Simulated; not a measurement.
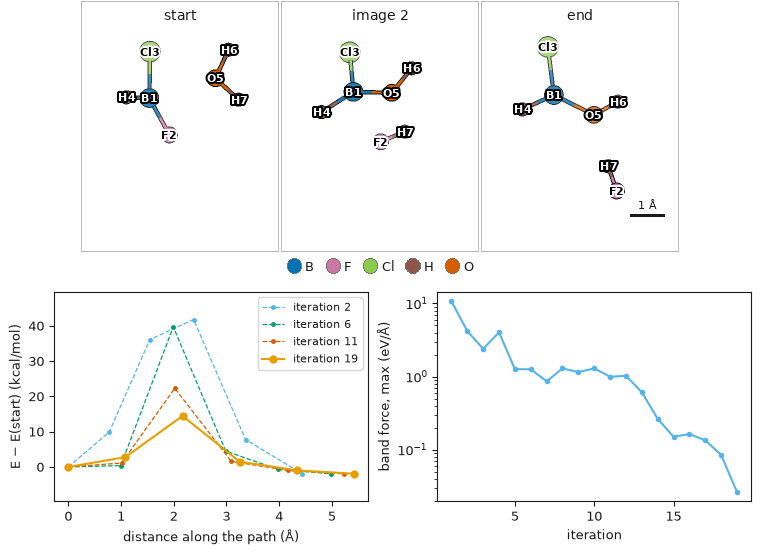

A nudged-elastic-band calculation for BH$_{3}$OClF, made up at the start of BHClF and H$_{2}$O. Images are numbered from 0 (start) to 5 (end). The plot follows the band through its iterations. A ball-and-stick model, seen at a tilt.

Method: RHF/def2-SVPD.

The input:
```yaml
crystal:
  periodic: [false, false, false]
  atoms:
    - { symbol: B, position_ang: [-0.034556, -0.351037, -0.064161] }
    - { symbol: F, position_ang: [-0.213305, -0.918246, 1.104137] }
    - { symbol: Cl, position_ang: [1.548827, -0.565499, -0.850974] }
    - { symbol: H, position_ang: [-0.935077, 0.124643, -0.667399] }
    - { symbol: O, position_ang: [0.384138, 1.829212, 1.048607] }
    - { symbol: H, position_ang: [1.191297, 2.270902, 0.835329] }
    - { symbol: H, position_ang: [0.355877, 1.736224, 1.988262] }
basis:
  gaussian: { orbitals: def2-SVPD }
hamiltonian:
  xc: hf
neb:
  order_check: false
  images: 4
  f_tol: 0.05
  max_iterations: 60
  climbing: false
  final_atoms:
    - { symbol: B, position_ang: [0.45736193, 0.20242357, -0.51185133] }
    - { symbol: F, position_ang: [-0.90852884, 0.85868696, 2.94226128] }
    - { symbol: Cl, position_ang: [1.6126711, 0.38089909, -1.85208194] }
    - { symbol: H, position_ang: [-0.46717695, -0.53143581, -0.62623224] }
    - { symbol: O, position_ang: [0.63636264, 0.89767636, 0.62169681] }
    - { symbol: H, position_ang: [1.39322255, 1.46524608, 0.64655345] }
    - { symbol: H, position_ang: [-0.42671144, 0.85270276, 2.17345497] }
  initial_path:
    images:
      - { positions_ang: [[-0.034556, -0.351037, -0.064161], [-0.213305, -0.918246, 1.104137], [1.548827, -0.565499, -0.850974], [-0.935077, 0.124643, -0.667399], [0.384138, 1.829212, 1.048607], [1.191297, 2.270902, 0.835329], [0.355877, 1.736224, 1.988262]] }
      - { positions_ang: [[-0.02265736, -0.21225947, -0.03515864], [-0.14874161, -0.53216312, 1.33324222], [1.58159802, -0.3722769, -0.86014718], [-0.96808619, 0.07864671, -0.64690826], [0.38837423, 1.72988313, 0.83348007], [1.16702136, 1.97862123, 0.98174935], [0.29969255, 1.45574743, 1.78754344]] }
      - { positions_ang: [[-0.01075873, -0.07348193, -0.00615627], [-0.08417823, -0.14608025, 1.56234744], [1.61436905, -0.17905481, -0.86932035], [-1.00109539, 0.03265042, -0.62641753], [0.39261047, 1.63055426, 0.61835314], [1.14274572, 1.68634045, 1.1281697], [0.2435081, 1.17527086, 1.58682488]] }
      - { positions_ang: [[0.08762486, 0.03721018, -0.09569434], [-0.22322299, 0.20930635, 1.92997229], [1.62713787, 0.01022481, -1.06954194], [-0.90751538, -0.09856534, -0.61818418], [0.44305539, 1.44424713, 0.5329711], [1.18313083, 1.52520927, 1.09041459], [0.08699042, 0.99856661, 1.62386347]] }
      - { positions_ang: [[0.2724934, 0.11981687, -0.30377284], [-0.56587592, 0.53399665, 2.43611679], [1.61990448, 0.19556195, -1.46081194], [-0.68734616, -0.31500058, -0.62220821], [0.53970902, 1.17096174, 0.57733396], [1.28817669, 1.49522767, 0.86848402], [-0.16986051, 0.92563469, 1.89865922]] }
      - { positions_ang: [[0.45736193, 0.20242357, -0.51185133], [-0.90852884, 0.85868696, 2.94226128], [1.6126711, 0.38089909, -1.85208194], [-0.46717695, -0.53143581, -0.62623224], [0.63636264, 0.89767636, 0.62169681], [1.39322255, 1.46524608, 0.64655345], [-0.42671144, 0.85270276, 2.17345497]] }
```

Run as
```bash
dft run input.yaml --threads 2 --pin off --max-ram 3072MiB --backend cpu --events-out ev --progress --plain --runs-dir out
```

Question: How did the profile develop, and is the result final?

Answer: The run is converged, with reservations. The band converged in 19 iterations. The largest component of the band force went from 11 to 0.026 eV/Å. No image climbed, so unless symmetry puts the highest image on the saddle point, the true maximum along this path can be higher. The first iteration put the highest image at 101.8 kcal/mol. The highest point, image 2, lies 14.5 kcal/mol above the start and 16.4 kcal/mol above the end; the end is at −1.9 kcal/mol relative to the start.

Limits of the set-up: the start holds two separate molecules, 2.5 Å apart at their closest, whose relative position is a soft coordinate and is computed without a dispersion correction; Hartree-Fock leaves out electron correlation.

Run time: the run behind this (7 atoms in its input) took 98 s of wall time on 2 threads of Arm Neoverse V1, with a peak memory of 0.24 GiB. The host was shared, so the time is rough. The program was a development build.
